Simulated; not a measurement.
Run report: ZnH₂Cl₂, molecular dynamics (part 1 of 5)

- system: ZnH₂Cl₂
- method: RKS LDA/def2-SVP

It belongs to a series of runs on one base structure; here: dynamics from the highest image of the converged band.

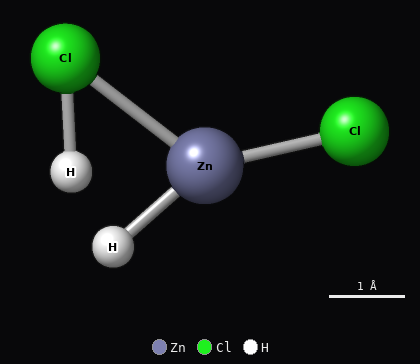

*The structure as given in the input (ball-and-stick view, seen on its broad side). Sticks mark near contacts.*

The input
```yaml
crystal:
  periodic: [false, false, false]
  atoms:
    - { symbol: Zn, position_ang: [-0.624054, 2.0e-06, -0.101731] }
    - { symbol: Cl, position_ang: [0.19405, -2.0e-06, 2.153163] }
    - { symbol: Cl, position_ang: [0.421377, -2.0e-06, -1.896028] }
    - { symbol: H, position_ang: [-2.035306, 2.0e-06, 0.746599] }
    - { symbol: H, position_ang: [-1.240966, 0.0, 1.601397] }
basis:
  gaussian: { orbitals: def2-SVP }
hamiltonian:
  xc: lda
md:
  timestep: 0.5
  n_steps: 200
  ensemble: nve
  temperature: 300.0
  initial_velocities: maxwell_boltzmann
  seed: 3050
```

Hardware: 1 thread of Arm Neoverse V1, 24 GiB of memory available, shared host.

Run as:
```bash
dft run input.yaml --threads 1 --pin off --max-ram 2048MiB --backend cpu --events-out ev --progress --plain --runs-dir out
```

What the program printed
```
Engine: dft, aarch64-unknown-linux-gnu
Functional definition: SPW92
  exchange = slater_x
  correlation = pw_c
864 factors; their error is unknown
mean field evaluation 1: about -73319.6688 eV, gradient 5.1e1 eV
mean field evaluation 2: about -73311.4587 eV, gradient 8.6e1 eV
mean field evaluation 4: about -73323.1420 eV, gradient 3.4e0 eV
mean field evaluation 8: about -73323.1707 eV, gradient 4.7e-2 eV
mean field evaluation 16: about -73323.1211 eV, gradient 6.7e-5 eV
mean field -73323.12111328 eV, -2694.5750007167 hartree, gradient 6.7e-5 eV, S^2 0.000000; 0 other end points of the search recorded, 0 dependent functions left out
the calculation of the forces begins
reference -73323.12115168 eV, -2694.5750021275 hartree; 33, 33 occupied and 44, 44 virtual orbitals, 864 factors
md step     0: t =     0.00 fs  T =   300.0 K  F+E_penalty+E_count = -73323.12111328 eV  E_kin = 0.116334 eV  conserved = -73323.00477929 eV  (26 SCF iters)
these checks for a lower state are left out or cut short: starts, cluster_reference, orbital_swaps, neighbouring_geometries, increment
864 factors; their error is unknown
mean field -73323.12047982 eV, -2694.5749774373 hartree, gradient 9.2e-6 eV, S^2 0.000000; 0 other end points of the search recorded, 0 dependent functions left out
the calculation of the forces begins
reference -73323.12051823 eV, -2694.5749788487 hartree; 33, 33 occupied and 44, 44 virtual orbitals, 864 factors
md step     1: t =     0.50 fs  T =   298.4 K  F+E_penalty+E_count = -73323.12047982 eV  E_kin = 0.115703 eV  conserved = -73323.00477653 eV  (29 SCF iters)
[... from here on the SCF iterations and repeated set-up lines of each step are left out, up to the last step ...]
md step     2: t =     1.00 fs  T =   294.5 K  F+E_penalty+E_count = -73323.11895509 eV  E_kin = 0.114184 eV  conserved = -73323.00477152 eV  (29 SCF iters)
md step     3: t =     1.50 fs  T =   288.4 K  F+E_penalty+E_count = -73323.11661922 eV  E_kin = 0.111855 eV  conserved = -73323.00476413 eV  (29 SCF iters)
md step     4: t =     2.00 fs  T =   280.7 K  F+E_penalty+E_count = -73323.11358935 eV  E_kin = 0.108834 eV  conserved = -73323.00475501 eV  (29 SCF iters)
md step     5: t =     2.50 fs  T =   271.5 K  F+E_penalty+E_count = -73323.11001047 eV  E_kin = 0.105266 eV  conserved = -73323.00474474 eV  (29 SCF iters)
md step     6: t =     3.00 fs  T =   261.3 K  F+E_penalty+E_count = -73323.10604636 eV  E_kin = 0.101312 eV  conserved = -73323.00473403 eV  (29 SCF iters)
md step     7: t =     3.50 fs  T =   250.5 K  F+E_penalty+E_count = -73323.10186939 eV  E_kin = 0.097146 eV  conserved = -73323.00472326 eV  (30 SCF iters)
md step     8: t =     4.00 fs  T =   239.7 K  F+E_penalty+E_count = -73323.09765183 eV  E_kin = 0.092939 eV  conserved = -73323.00471318 eV  (30 SCF iters)
md step     9: t =     4.50 fs  T =   229.1 K  F+E_penalty+E_count = -73323.09355622 eV  E_kin = 0.088852 eV  conserved = -73323.00470410 eV  (30 SCF iters)
md step    10: t =     5.00 fs  T =   219.3 K  F+E_penalty+E_count = -73323.08972807 eV  E_kin = 0.085032 eV  conserved = -73323.00469651 eV  (30 SCF iters)
md step    11: t =     5.50 fs  T =   210.4 K  F+E_penalty+E_count = -73323.08628903 eV  E_kin = 0.081598 eV  conserved = -73323.00469073 eV  (21 SCF iters)
md step    12: t =     6.00 fs  T =   202.8 K  F+E_penalty+E_count = -73323.08333188 eV  E_kin = 0.078645 eV  conserved = -73323.00468695 eV  (21 SCF iters)
md step    13: t =     6.50 fs  T =   196.6 K  F+E_penalty+E_count = -73323.08091714 eV  E_kin = 0.076232 eV  conserved = -73323.00468531 eV  (21 SCF iters)
md step    14: t =     7.00 fs  T =   191.8 K  F+E_penalty+E_count = -73323.07907145 eV  E_kin = 0.074386 eV  conserved = -73323.00468576 eV  (18 SCF iters)
md step    15: t =     7.50 fs  T =   188.5 K  F+E_penalty+E_count = -73323.07778780 eV  E_kin = 0.073100 eV  conserved = -73323.00468819 eV  (22 SCF iters)
md step    16: t =     8.00 fs  T =   186.5 K  F+E_penalty+E_count = -73323.07702745 eV  E_kin = 0.072335 eV  conserved = -73323.00469236 eV  (22 SCF iters)
md step    17: t =     8.50 fs  T =   185.7 K  F+E_penalty+E_count = -73323.07672380 eV  E_kin = 0.072026 eV  conserved = -73323.00469795 eV  (30 SCF iters)
md step    18: t =     9.00 fs  T =   185.9 K  F+E_penalty+E_count = -73323.07678746 eV  E_kin = 0.072083 eV  conserved = -73323.00470437 eV  (29 SCF iters)
md step    19: t =     9.50 fs  T =   186.7 K  F+E_penalty+E_count = -73323.07711367 eV  E_kin = 0.072402 eV  conserved = -73323.00471142 eV  (26 SCF iters)
md step    20: t =    10.00 fs  T =   187.9 K  F+E_penalty+E_count = -73323.07758936 eV  E_kin = 0.072871 eV  conserved = -73323.00471855 eV  (29 SCF iters)
md step    21: t =    10.50 fs  T =   189.2 K  F+E_penalty+E_count = -73323.07810178 eV  E_kin = 0.073377 eV  conserved = -73323.00472517 eV  (29 SCF iters)
md step    22: t =    11.00 fs  T =   190.4 K  F+E_penalty+E_count = -73323.07854723 eV  E_kin = 0.073816 eV  conserved = -73323.00473077 eV  (29 SCF iters)
md step    23: t =    11.50 fs  T =   191.1 K  F+E_penalty+E_count = -73323.07883920 eV  E_kin = 0.074104 eV  conserved = -73323.00473491 eV  (29 SCF iters)
md step    24: t =    12.00 fs  T =   191.3 K  F+E_penalty+E_count = -73323.07891521 eV  E_kin = 0.074178 eV  conserved = -73323.00473702 eV  (29 SCF iters)
md step    25: t =    12.50 fs  T =   190.8 K  F+E_penalty+E_count = -73323.07874345 eV  E_kin = 0.074006 eV  conserved = -73323.00473734 eV  (29 SCF iters)
md step    26: t =    13.00 fs  T =   189.8 K  F+E_penalty+E_count = -73323.07832484 eV  E_kin = 0.073589 eV  conserved = -73323.00473557 eV  (29 SCF iters)
md step    27: t =    13.50 fs  T =   188.2 K  F+E_penalty+E_count = -73323.07769519 eV  E_kin = 0.072963 eV  conserved = -73323.00473182 eV  (29 SCF iters)
md step    28: t =    14.00 fs  T =   186.2 K  F+E_penalty+E_count = -73323.07692370 eV  E_kin = 0.072197 eV  conserved = -73323.00472629 eV  (29 SCF iters)
md step    29: t =    14.50 fs  T =   184.1 K  F+E_penalty+E_count = -73323.07610935 eV  E_kin = 0.071390 eV  conserved = -73323.00471933 eV  (28 SCF iters)
md step    30: t =    15.00 fs  T =   182.2 K  F+E_penalty+E_count = -73323.07537547 eV  E_kin = 0.070664 eV  conserved = -73323.00471135 eV  (28 SCF iters)
md step    31: t =    15.50 fs  T =   180.9 K  F+E_penalty+E_count = -73323.07486310 eV  E_kin = 0.070160 eV  conserved = -73323.00470303 eV  (28 SCF iters)
md step    32: t =    16.00 fs  T =   180.6 K  F+E_penalty+E_count = -73323.07472256 eV  E_kin = 0.070028 eV  conserved = -73323.00469438 eV  (28 SCF iters)
md step    33: t =    16.50 fs  T =   181.6 K  F+E_penalty+E_count = -73323.07510707 eV  E_kin = 0.070421 eV  conserved = -73323.00468604 eV  (27 SCF iters)
md step    34: t =    17.00 fs  T =   184.3 K  F+E_penalty+E_count = -73323.07616447 eV  E_kin = 0.071486 eV  conserved = -73323.00467819 eV  (27 SCF iters)
md step    35: t =    17.50 fs  T =   189.2 K  F+E_penalty+E_count = -73323.07803145 eV  E_kin = 0.073360 eV  conserved = -73323.00467152 eV  (27 SCF iters)
md step    36: t =    18.00 fs  T =   196.4 K  F+E_penalty+E_count = -73323.08082659 eV  E_kin = 0.076160 eV  conserved = -73323.00466611 eV  (27 SCF iters)
md step    37: t =    18.50 fs  T =   206.3 K  F+E_penalty+E_count = -73323.08464591 eV  E_kin = 0.079984 eV  conserved = -73323.00466206 eV  (27 SCF iters)
md step    38: t =    19.00 fs  T =   218.9 K  F+E_penalty+E_count = -73323.08955921 eV  E_kin = 0.084899 eV  conserved = -73323.00465996 eV  (25 SCF iters)
md step    39: t =    19.50 fs  T =   234.5 K  F+E_penalty+E_count = -73323.09560570 eV  E_kin = 0.090946 eV  conserved = -73323.00465936 eV  (27 SCF iters)
md step    40: t =    20.00 fs  T =   253.1 K  F+E_penalty+E_count = -73323.10279452 eV  E_kin = 0.098134 eV  conserved = -73323.00466038 eV  (27 SCF iters)
md step    41: t =    20.50 fs  T =   274.5 K  F+E_penalty+E_count = -73323.11110499 eV  E_kin = 0.106442 eV  conserved = -73323.00466288 eV  (27 SCF iters)
md step    42: t =    21.00 fs  T =   298.7 K  F+E_penalty+E_count = -73323.12049008 eV  E_kin = 0.115824 eV  conserved = -73323.00466582 eV  (27 SCF iters)
md step    43: t =    21.50 fs  T =   325.5 K  F+E_penalty+E_count = -73323.13088556 eV  E_kin = 0.126216 eV  conserved = -73323.00466957 eV  (27 SCF iters)
md step    44: t =    22.00 fs  T =   354.7 K  F+E_penalty+E_count = -73323.14221670 eV  E_kin = 0.137544 eV  conserved = -73323.00467306 eV  (26 SCF iters)
md step    45: t =    22.50 fs  T =   386.1 K  F+E_penalty+E_count = -73323.15441141 eV  E_kin = 0.149736 eV  conserved = -73323.00467575 eV  (27 SCF iters)
md step    46: t =    23.00 fs  T =   419.7 K  F+E_penalty+E_count = -73323.16741054 eV  E_kin = 0.162734 eV  conserved = -73323.00467692 eV  (27 SCF iters)
md step    47: t =    23.50 fs  T =   455.2 K  F+E_penalty+E_count = -73323.18117744 eV  E_kin = 0.176501 eV  conserved = -73323.00467670 eV  (27 SCF iters)
md step    48: t =    24.00 fs  T =   492.6 K  F+E_penalty+E_count = -73323.19570094 eV  E_kin = 0.191026 eV  conserved = -73323.00467504 eV  (27 SCF iters)
md step    49: t =    24.50 fs  T =   532.1 K  F+E_penalty+E_count = -73323.21099345 eV  E_kin = 0.206321 eV  conserved = -73323.00467285 eV  (27 SCF iters)
md step    50: t =    25.00 fs  T =   573.5 K  F+E_penalty+E_count = -73323.22707926 eV  E_kin = 0.222408 eV  conserved = -73323.00467149 eV  (27 SCF iters)
md step    51: t =    25.50 fs  T =   617.1 K  F+E_penalty+E_count = -73323.24397503 eV  E_kin = 0.239302 eV  conserved = -73323.00467263 eV  (27 SCF iters)
md step    52: t =    26.00 fs  T =   662.7 K  F+E_penalty+E_count = -73323.26166470 eV  E_kin = 0.256987 eV  conserved = -73323.00467816 eV  (27 SCF iters)
md step    53: t =    26.50 fs  T =   710.2 K  F+E_penalty+E_count = -73323.28007347 eV  E_kin = 0.275384 eV  conserved = -73323.00468954 eV  (27 SCF iters)
md step    54: t =    27.00 fs  T =   759.0 K  F+E_penalty+E_count = -73323.29904984 eV  E_kin = 0.294343 eV  conserved = -73323.00470682 eV  (27 SCF iters)
md step    55: t =    27.50 fs  T =   808.8 K  F+E_penalty+E_count = -73323.31836732 eV  E_kin = 0.313639 eV  conserved = -73323.00472802 eV  (27 SCF iters)
md step    56: t =    28.00 fs  T =   858.8 K  F+E_penalty+E_count = -73323.33775573 eV  E_kin = 0.333007 eV  conserved = -73323.00474910 eV  (27 SCF iters)
md step    57: t =    28.50 fs  T =   908.2 K  F+E_penalty+E_count = -73323.35696437 eV  E_kin = 0.352200 eV  conserved = -73323.00476417 eV  (25 SCF iters)
md step    58: t =    29.00 fs  T =   956.9 K  F+E_penalty+E_count = -73323.37584572 eV  E_kin = 0.371078 eV  conserved = -73323.00476779 eV  (27 SCF iters)
md step    59: t =    29.50 fs  T =  1004.9 K  F+E_penalty+E_count = -73323.39442623 eV  E_kin = 0.389667 eV  conserved = -73323.00475905 eV  (27 SCF iters)
md step    60: t =    30.00 fs  T =  1052.6 K  F+E_penalty+E_count = -73323.41291382 eV  E_kin = 0.408171 eV  conserved = -73323.00474259 eV  (27 SCF iters)
md step    61: t =    30.50 fs  T =  1100.8 K  F+E_penalty+E_count = -73323.43161201 eV  E_kin = 0.426883 eV  conserved = -73323.00472945 eV  (27 SCF iters)
md step    62: t =    31.00 fs  T =  1150.2 K  F+E_penalty+E_count = -73323.45074787 eV  E_kin = 0.446017 eV  conserved = -73323.00473122 eV  (27 SCF iters)
md step    63: t =    31.50 fs  T =  1200.5 K  F+E_penalty+E_count = -73323.47029509 eV  E_kin = 0.465541 eV  conserved = -73323.00475361 eV  (27 SCF iters)
md step    64: t =    32.00 fs  T =  1251.0 K  F+E_penalty+E_count = -73323.48989697 eV  E_kin = 0.485106 eV  conserved = -73323.00479095 eV  (27 SCF iters)
md step    65: t =    32.50 fs  T =  1300.0 K  F+E_penalty+E_count = -73323.50895827 eV  E_kin = 0.504129 eV  conserved = -73323.00482889 eV  (27 SCF iters)
md step    66: t =    33.00 fs  T =  1346.2 K  F+E_penalty+E_count = -73323.52686971 eV  E_kin = 0.522018 eV  conserved = -73323.00485175 eV  (27 SCF iters)
md step    67: t =    33.50 fs  T =  1388.4 K  F+E_penalty+E_count = -73323.54325121 eV  E_kin = 0.538400 eV  conserved = -73323.00485113 eV  (27 SCF iters)
md step    68: t =    34.00 fs  T =  1426.7 K  F+E_penalty+E_count = -73323.55808843 eV  E_kin = 0.553260 eV  conserved = -73323.00482870 eV  (27 SCF iters)
md step    69: t =    34.50 fs  T =  1461.9 K  F+E_penalty+E_count = -73323.57170723 eV  E_kin = 0.566912 eV  conserved = -73323.00479532 eV  (27 SCF iters)
md step    70: t =    35.00 fs  T =  1495.3 K  F+E_penalty+E_count = -73323.58460715 eV  E_kin = 0.579841 eV  conserved = -73323.00476624 eV  (27 SCF iters)
md step    71: t =    35.50 fs  T =  1527.9 K  F+E_penalty+E_count = -73323.59722936 eV  E_kin = 0.592476 eV  conserved = -73323.00475355 eV  (27 SCF iters)
md step    72: t =    36.00 fs  T =  1560.1 K  F+E_penalty+E_count = -73323.60975696 eV  E_kin = 0.604992 eV  conserved = -73323.00476448 eV  (27 SCF iters)
md step    73: t =    36.50 fs  T =  1591.7 K  F+E_penalty+E_count = -73323.62201362 eV  E_kin = 0.617218 eV  conserved = -73323.00479531 eV  (27 SCF iters)
md step    74: t =    37.00 fs  T =  1621.2 K  F+E_penalty+E_count = -73323.63351907 eV  E_kin = 0.628685 eV  conserved = -73323.00483360 eV  (27 SCF iters)
md step    75: t =    37.50 fs  T =  1647.4 K  F+E_penalty+E_count = -73323.64369231 eV  E_kin = 0.638832 eV  conserved = -73323.00486011 eV  (27 SCF iters)
md step    76: t =    38.00 fs  T =  1669.2 K  F+E_penalty+E_count = -73323.65214576 eV  E_kin = 0.647288 eV  conserved = -73323.00485792 eV  (25 SCF iters)
md step    77: t =    38.50 fs  T =  1686.8 K  F+E_penalty+E_count = -73323.65893469 eV  E_kin = 0.654111 eV  conserved = -73323.00482355 eV  (27 SCF iters)
md step    78: t =    39.00 fs  T =  1701.6 K  F+E_penalty+E_count = -73323.66460092 eV  E_kin = 0.659829 eV  conserved = -73323.00477237 eV  (27 SCF iters)
md step    79: t =    39.50 fs  T =  1715.4 K  F+E_penalty+E_count = -73323.66992793 eV  E_kin = 0.665195 eV  conserved = -73323.00473327 eV  (27 SCF iters)
md step    80: t =    40.00 fs  T =  1729.8 K  F+E_penalty+E_count = -73323.67550267 eV  E_kin = 0.670772 eV  conserved = -73323.00473047 eV  (27 SCF iters)
md step    81: t =    40.50 fs  T =  1744.8 K  F+E_penalty+E_count = -73323.68135508 eV  E_kin = 0.676589 eV  conserved = -73323.00476562 eV  (27 SCF iters)
md step    82: t =    41.00 fs  T =  1759.0 K  F+E_penalty+E_count = -73323.68693489 eV  E_kin = 0.682119 eV  conserved = -73323.00481631 eV  (27 SCF iters)
md step    83: t =    41.50 fs  T =  1770.6 K  F+E_penalty+E_count = -73323.69145134 eV  E_kin = 0.686599 eV  conserved = -73323.00485187 eV  (27 SCF iters)
md step    84: t =    42.00 fs  T =  1778.0 K  F+E_penalty+E_count = -73323.69434264 eV  E_kin = 0.689490 eV  conserved = -73323.00485273 eV  (27 SCF iters)
md step    85: t =    42.50 fs  T =  1781.3 K  F+E_penalty+E_count = -73323.69557889 eV  E_kin = 0.690758 eV  conserved = -73323.00482040 eV  (27 SCF iters)
md step    86: t =    43.00 fs  T =  1781.6 K  F+E_penalty+E_count = -73323.69564792 eV  E_kin = 0.690875 eV  conserved = -73323.00477261 eV  (27 SCF iters)
md step    87: t =    43.50 fs  T =  1780.8 K  F+E_penalty+E_count = -73323.69528279 eV  E_kin = 0.690550 eV  conserved = -73323.00473307 eV  (27 SCF iters)
md step    88: t =    44.00 fs  T =  1780.3 K  F+E_penalty+E_count = -73323.69509557 eV  E_kin = 0.690376 eV  conserved = -73323.00471961 eV  (27 SCF iters)
md step    89: t =    44.50 fs  T =  1780.8 K  F+E_penalty+E_count = -73323.69529177 eV  E_kin = 0.690553 eV  conserved = -73323.00473865 eV  (26 SCF iters)
md step    90: t =    45.00 fs  T =  1781.4 K  F+E_penalty+E_count = -73323.69557198 eV  E_kin = 0.690790 eV  conserved = -73323.00478202 eV  (26 SCF iters)
md step    91: t =    45.50 fs  T =  1780.5 K  F+E_penalty+E_count = -73323.69526250 eV  E_kin = 0.690433 eV  conserved = -73323.00482939 eV  (26 SCF iters)
md step    92: t =    46.00 fs  T =  1776.2 K  F+E_penalty+E_count = -73323.69363537 eV  E_kin = 0.688780 eV  conserved = -73323.00485584 eV  (26 SCF iters)
md step    93: t =    46.50 fs  T =  1767.6 K  F+E_penalty+E_count = -73323.69029440 eV  E_kin = 0.685450 eV  conserved = -73323.00484426 eV  (26 SCF iters)
md step    94: t =    47.00 fs  T =  1755.2 K  F+E_penalty+E_count = -73323.68543258 eV  E_kin = 0.680635 eV  conserved = -73323.00479761 eV  (26 SCF iters)
md step    95: t =    47.50 fs  T =  1740.8 K  F+E_penalty+E_count = -73323.67977564 eV  E_kin = 0.675034 eV  conserved = -73323.00474199 eV  (24 SCF iters)
md step    96: t =    48.00 fs  T =  1726.4 K  F+E_penalty+E_count = -73323.67417865 eV  E_kin = 0.669466 eV  conserved = -73323.00471246 eV  (26 SCF iters)
md step    97: t =    48.50 fs  T =  1713.3 K  F+E_penalty+E_count = -73323.66909382 eV  E_kin = 0.664365 eV  conserved = -73323.00472866 eV  (26 SCF iters)
md step    98: t =    49.00 fs  T =  1700.7 K  F+E_penalty+E_count = -73323.66427510 eV  E_kin = 0.659495 eV  conserved = -73323.00478032 eV  (26 SCF iters)
md step    99: t =    49.50 fs  T =  1686.8 K  F+E_penalty+E_count = -73323.65894047 eV  E_kin = 0.654107 eV  conserved = -73323.00483343 eV  (27 SCF iters)
md step   100: t =    50.00 fs  T =  1669.6 K  F+E_penalty+E_count = -73323.65227888 eV  E_kin = 0.647423 eV  conserved = -73323.00485623 eV  (27 SCF iters)
md step   101: t =    50.50 fs  T =  1648.1 K  F+E_penalty+E_count = -73323.64393901 eV  E_kin = 0.639101 eV  conserved = -73323.00483760 eV  (27 SCF iters)
md step   102: t =    51.00 fs  T =  1623.1 K  F+E_penalty+E_count = -73323.63420757 eV  E_kin = 0.629418 eV  conserved = -73323.00478998 eV  (27 SCF iters)
md step   103: t =    51.50 fs  T =  1596.5 K  F+E_penalty+E_count = -73323.62382559 eV  E_kin = 0.619087 eV  conserved = -73323.00473862 eV  (26 SCF iters)
md step   104: t =    52.00 fs  T =  1570.2 K  F+E_penalty+E_count = -73323.61359842 eV  E_kin = 0.608891 eV  conserved = -73323.00470778 eV  (26 SCF iters)
md step   105: t =    52.50 fs  T =  1545.5 K  F+E_penalty+E_count = -73323.60401405 eV  E_kin = 0.599303 eV  conserved = -73323.00471075 eV  (26 SCF iters)
md step   106: t =    53.00 fs  T =  1522.2 K  F+E_penalty+E_count = -73323.59503365 eV  E_kin = 0.590289 eV  conserved = -73323.00474486 eV  (27 SCF iters)
md step   107: t =    53.50 fs  T =  1499.2 K  F+E_penalty+E_count = -73323.58613373 eV  E_kin = 0.581341 eV  conserved = -73323.00479248 eV  (27 SCF iters)
md step   108: t =    54.00 fs  T =  1474.4 K  F+E_penalty+E_count = -73323.57658748 eV  E_kin = 0.571761 eV  conserved = -73323.00482680 eV  (26 SCF iters)
md step   109: t =    54.50 fs  T =  1446.8 K  F+E_penalty+E_count = -73323.56588219 eV  E_kin = 0.561058 eV  conserved = -73323.00482446 eV  (26 SCF iters)
md step   110: t =    55.00 fs  T =  1416.5 K  F+E_penalty+E_count = -73323.55407609 eV  E_kin = 0.549296 eV  conserved = -73323.00477992 eV  (26 SCF iters)
md step   111: t =    55.50 fs  T =  1385.2 K  F+E_penalty+E_count = -73323.54187135 eV  E_kin = 0.537158 eV  conserved = -73323.00471384 eV  (27 SCF iters)
md step   112: t =    56.00 fs  T =  1355.5 K  F+E_penalty+E_count = -73323.53029029 eV  E_kin = 0.525627 eV  conserved = -73323.00466378 eV  (27 SCF iters)
md step   113: t =    56.50 fs  T =  1329.2 K  F+E_penalty+E_count = -73323.52010405 eV  E_kin = 0.515445 eV  conserved = -73323.00465919 eV  (26 SCF iters)
md step   114: t =    57.00 fs  T =  1306.6 K  F+E_penalty+E_count = -73323.51139090 eV  E_kin = 0.506692 eV  conserved = -73323.00469888 eV  (25 SCF iters)
md step   115: t =    57.50 fs  T =  1286.3 K  F+E_penalty+E_count = -73323.50355431 eV  E_kin = 0.498802 eV  conserved = -73323.00475187 eV  (25 SCF iters)
md step   116: t =    58.00 fs  T =  1266.2 K  F+E_penalty+E_count = -73323.49578769 eV  E_kin = 0.491007 eV  conserved = -73323.00478092 eV  (25 SCF iters)
md step   117: t =    58.50 fs  T =  1245.2 K  F+E_penalty+E_count = -73323.48764134 eV  E_kin = 0.482874 eV  conserved = -73323.00476732 eV  (25 SCF iters)
```

Run time: the LDA/def2-SVP dynamics run behind this (5 atoms in its input) needed 4.1 min of wall time on one thread of Arm Neoverse V1. The machine was shared, and the program was a development build.
